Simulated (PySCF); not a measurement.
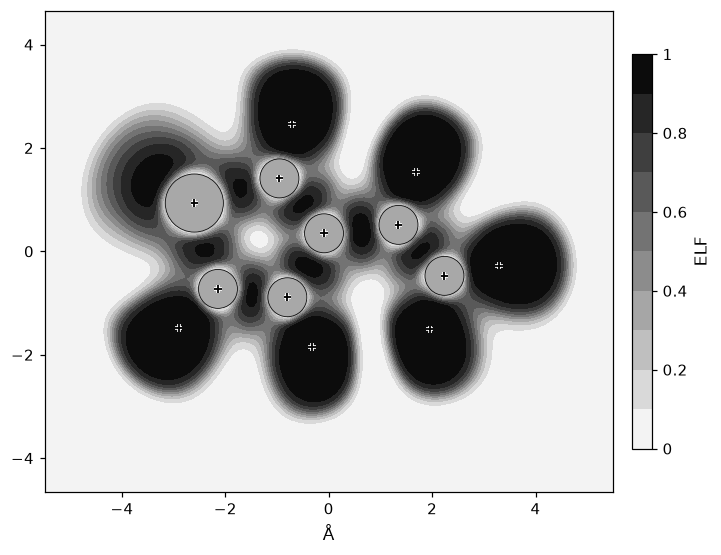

The ELF on a plane through atoms (crosses mark nuclei in the plane; grey discs cover the cores).

All numbers below come from PBE0/def2-SVPD, SCF density, gas phase (PySCF 2.14.0).

Candidates:
A. C$_{6}$H$_{6}$S (SMILES C=Cc1ccsc1)
B. C$_{4}$H$_{9}$ClSi (SMILES [SiH3][C@H]1C[C@H](Cl)C1)
C. C$_{8}$H$_{12}$

Question: Which candidate gave the map?

Answer: Candidate A: C$_{6}$H$_{6}$S on the molecular plane, which holds C, S and H. C–C (1.33 Å): the ELF peaks at about 0.95 between the atoms: a multiple bond. C–S (1.71 Å): the ELF peaks at about 0.90 between the atoms; localised, covalent bonding.

Timing: 3 timed runs behind this (TDDFT PBE0/def2-SVPD; inputs of 13 to 20 atoms) needed 27 to 58 s of wall time each, on one thread of Arm Neoverse V1. The hosts were shared, so the times are rough.
